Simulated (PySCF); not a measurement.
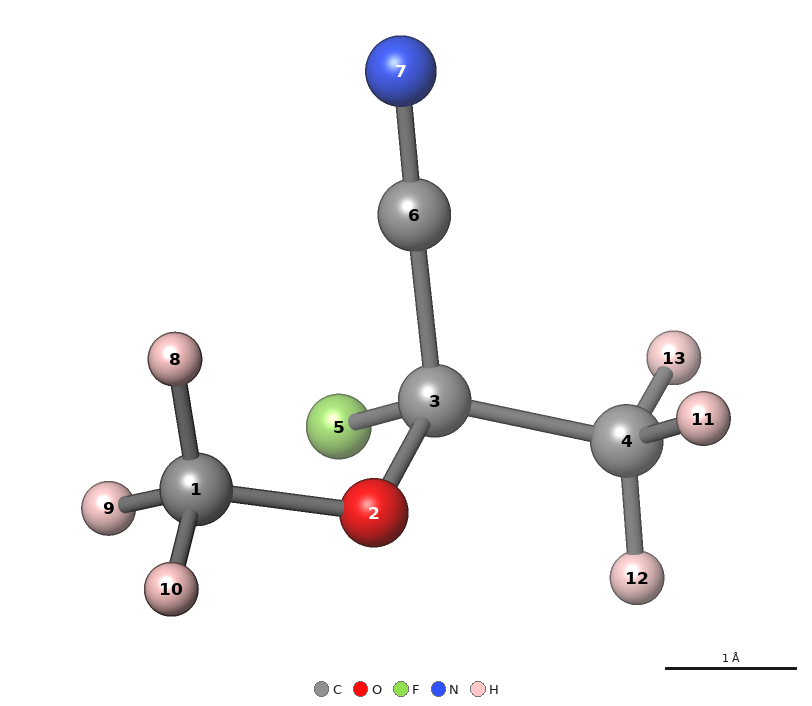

Orthographic view. Depth is shown by fading: the farther an atom, the more it takes the colour of the background. Computed geometry: GFN2-xTB optimisation. No frequency run is at hand to confirm it as a minimum.

Write a Z-matrix (Å, degrees) in the order of the atom numbers, with these reference atoms: 2 to 1; 3 to 2, 1; 4 to 3, 2, 1; 5 to 3, 2, 1; 6 to 3, 2, 1; 7 to 6, 5, 3; 8 to 1, 2, 3; 9 to 1, 8, 2; 10 to 1, 9, 8; 11 to 4, 3, 2; 12 to 4, 11, 3; 13 to 4, 11, 12.

```
C  
O    1   1.421
C    2   1.375   1   115.8
C    3   1.525   2   109.3   1   179.3
F    3   1.402   2   109.3   1   -62.1
C    3   1.471   2   113.2   1    56.4
N    6   1.142   5   145.8   3   180.0
H    1   1.094   2   111.2   3   -61.9
H    1   1.093   8   109.5   2  -123.0
H    1   1.087   9   109.8   8   120.8
H    4   1.086   3   109.4   2   -62.3
H    4   1.087  11   109.5   3  -118.5
H    4   1.087  11   110.0  12  -120.8
```

Time and hardware: the PBE0/pcSseg-1 NMR shielding run behind this (13 atoms in its input) needed 12 s of wall time on one thread of Intel Xeon 6975P-C, with a peak memory of 0.7 GiB. The host was shared with other jobs, which can slow a run.
